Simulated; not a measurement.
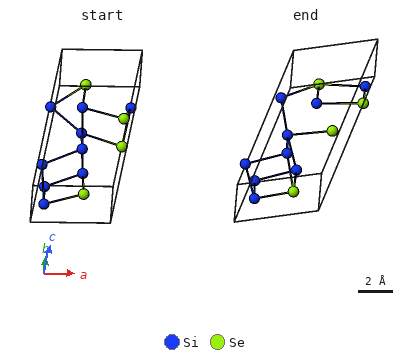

The structure of crystalline Si2Se (a generated structure, set up in P1) (coarse preliminary run) before (left) and after (right) a relaxation, at one scale.

Style: ball-and-stick. Shown: the cell of the calculation, from a free direction.

All numbers below come from an electronic-structure code, DFT PBE, scalar-relativistic, plane waves, PAW. Set-up: plane-wave cutoff 420 eV; k-point mesh 4 × 4 × 2; occupations gaussian; smearing width 0.1 eV; no spin polarisation; cell and atoms relaxed; force threshold 0.04 eV/Å; at most 70 steps.

> Summarise the run.

After 16 accepted moves (21 points after the start) the energy has fallen by 118 meV per atom. The largest force component goes from 0.54 to 0.03 eV/Å. Pressure: 0.33 GPa at the start and −0.23 GPa at the end. The line search rejected the trial steps at points 9, 14, 16 of the run, counted from 0. At 2 points the geometry stayed and the basis and grid were re-selected for the new cell (energy shift of 1.5 meV per atom at most each time). A Si atom moves most relative to the cell: 1.06 Å along [−2 0 −1]. Largest moves by element: Si 1.06 Å, Se 0.84 Å. Cell: a 4.853 → 5.160 Å (+6.3 %), b 5.184 → 5.334 Å (+2.9 %), c 9.299 → 9.638 Å (+3.6 %), β 79.0° → 60.2°, γ 90.0° → 89.4°. Volume +0.2 %. Near-neighbour distances that change, for instance: Se–Se 4.656 → 3.236 Å, Si–Si 2.796 → 3.889 Å, Se–Si 2.670 → 3.668 Å, Se–Se 4.114 → 3.229 Å. Among the angles between lasting bonds that change: Si–Si–Se 157.0° → 93.5°, Si–Si–Si 134.3° → 173.8°, Si–Si–Si 132.6° → 166.0°. The space group stays P1 (No. 1). The run took 4.6 min on 1 thread of Intel(R) Xeon(R) 6975P-C (Granite Rapids) (shared host), peak memory 0.6 GiB.
